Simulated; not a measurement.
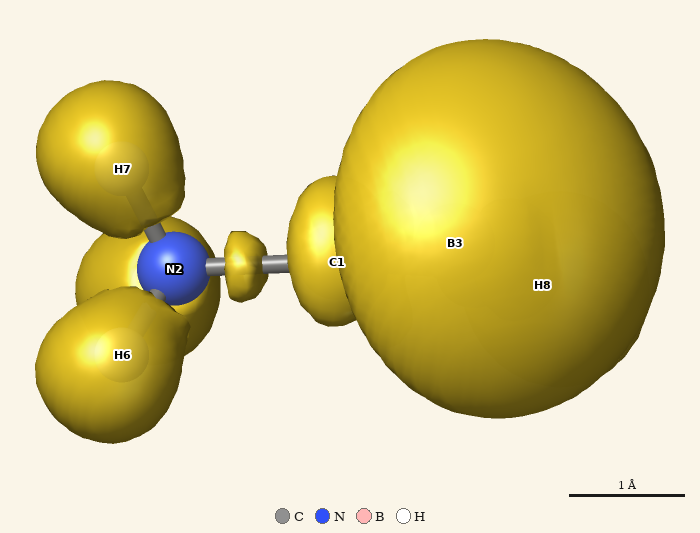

C₂H₄BN. Isosurface of the electron localisation function at 0.85 (yellow), seen from one side. Core shells and regions of very low density are left out.

Geometry: PBE0-D4/def2-TZVP.

Method: RKS PBE0-D4/def2-TZVPP.

Input

```
crystal:
  periodic: [false, false, false]
  atoms:
    - {symbol: C, position_ang: [0.302341, -0.260103, 0.275600]}
    - {symbol: N, position_ang: [-0.162176, 1.017839, -0.317787]}
    - {symbol: B, position_ang: [1.270517, -1.018509, 1.143753]}
    - {symbol: C, position_ang: [0.012345, -1.526590, 0.304571]}
    - {symbol: H, position_ang: [-0.986860, 0.929678, -0.915223]}
    - {symbol: H, position_ang: [-0.363413, 1.673533, 0.444892]}
    - {symbol: H, position_ang: [0.609244, 1.420981, -0.860465]}
    - {symbol: H, position_ang: [-0.660755, -2.298516, -0.047612]}
basis:
  gaussian: {orbitals: def2-TZVPP}
hamiltonian: {xc: pbe0, dispersion: d4}
output: {orbitals: {seedname: orbitals}}
```

Run with:

```sh
dft run in.yaml --threads 2 --pin off --events-out ev --progress --plain --max-ram 4352MiB
```

> What do the ELF domains correspond to?

The surface consists of two regions between bonded B–C atoms (shared pairs), one region between bonded C–C atoms (shared pairs), one region between bonded C–N atoms (shared pairs), four regions around hydrogen nuclei and one lobe on B, pointing away from the bonds (lone pairs).

Values along some short contacts:
C–C (1.30 Å): the ELF peaks at about 0.85 between the atoms (a multiple bond). C–N (1.48 Å): the ELF peaks at about 0.90 between the atoms: localised, covalent bonding.

Cost: the PBE0-D4/def2-TZVPP run behind this (8 atoms in its input) needed 5.5 s (wall time) on 2 threads of Intel Xeon at 2.5 GHz. The host was shared with other jobs. The program was a development build.
